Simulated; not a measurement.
This input was run:

```
crystal:
  lattice:
    - [5.260228, 0.0, 0.0]
    - [-2.630114, 4.555495, 0.0]
    - [0.0, 0.0, 5.041006]
  atoms:
    - { symbol: Ca, position: [0.0, 0.0, 0.0] }
    - { symbol: Sb, position: [0.33333, 0.66667, 0.5] }
    - { symbol: Sb, position: [0.66667, 0.33333, 0.5] }
    - { symbol: "N", position: [0.373, 0.0, 0.2899] }
    - { symbol: "N", position: [0.0, 0.373, 0.2899] }
    - { symbol: "N", position: [0.627, 0.627, 0.2899] }
    - { symbol: "N", position: [0.0, 0.627, 0.7101] }
    - { symbol: "N", position: [0.627, 0.0, 0.7101] }
    - { symbol: "N", position: [0.373, 0.373, 0.7101] }
  symmetry: { tolerance: 0.0003 }
kpoints:
  mp_grid: { grid: [8, 8, 7], shift: [0, 0, 0] }
  band_path:
    path:
      - [0.0, 0.0, 0.0]
      - [0.5, 0.0, 0.0]
      - [0.33333333, 0.33333333, 0.0]
      - [0.0, 0.0, 0.0]
      - [0.0, 0.0, 0.5]
      - [0.5, 0.0, 0.5]
      - [0.33333333, 0.33333333, 0.5]
      - [0.0, 0.0, 0.5]
      - [0.5, 0.0, 0.5]
      - [0.5, 0.0, 0.0]
      - [0.33333333, 0.33333333, 0.5]
    npoints: 6
magnetization:
  spin_polarized: false
scf:
  occupations: { method: fermi_dirac }
  lower_state_search: "off"
  max_iter: 200
hamiltonian:
  pseudopotentials: { kind: paw }
  xc: pbe
basis:
  ecutwfc: 420
  fft_grid_basis: typed
output:
  forces: true
  stress: true
  eigenvalues: true
  bader: true
  populations: true
  elf: true
  write_potential: true
  volumetric_format: npy
  dos:
    e_range: [-12, 8]
    de: 0.05
    projected: { site_lists: { Ca: [Ca], "N": ["N"], Sb: [Sb] } }
checkpoint:
  read: saved_state
```

Predict the main features of the density of states.

It is a metal. The density of states at the Fermi level is about 11 per eV and cell (mean within 0.25 eV), or 1.3 per atom. By projected weight, the states within 0.3 eV of the Fermi level are N almost alone. The tallest peak in the window is at −0.2 eV; by projected weight it is N almost alone.

The structure was built from a prototype or by substitution, so it need not be a known phase. The atoms aren't at rest in this cell (largest force 3.1 eV/Å), so the relaxed material can differ. The cell is at 28 GPa in this functional. The run has no spin polarisation, and a density of states this high at the Fermi level may favour a magnetic state.

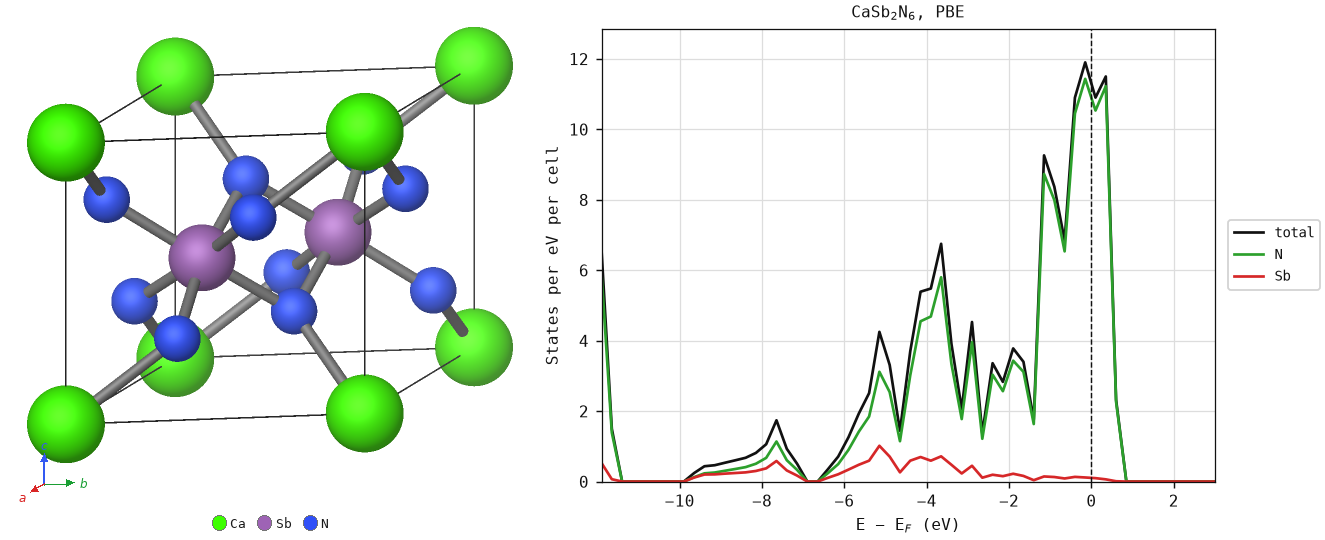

Density of states, beside the structure. Energies are counted from the Fermi level. The partial curves are projected on Löwdin-orthogonalised atomic shells.

(Drawn from a calculation with the program.)

Timing: the run behind this (9 atoms in its input) needed 50 s (wall time) on one thread (processor not recorded). The program was a development build.
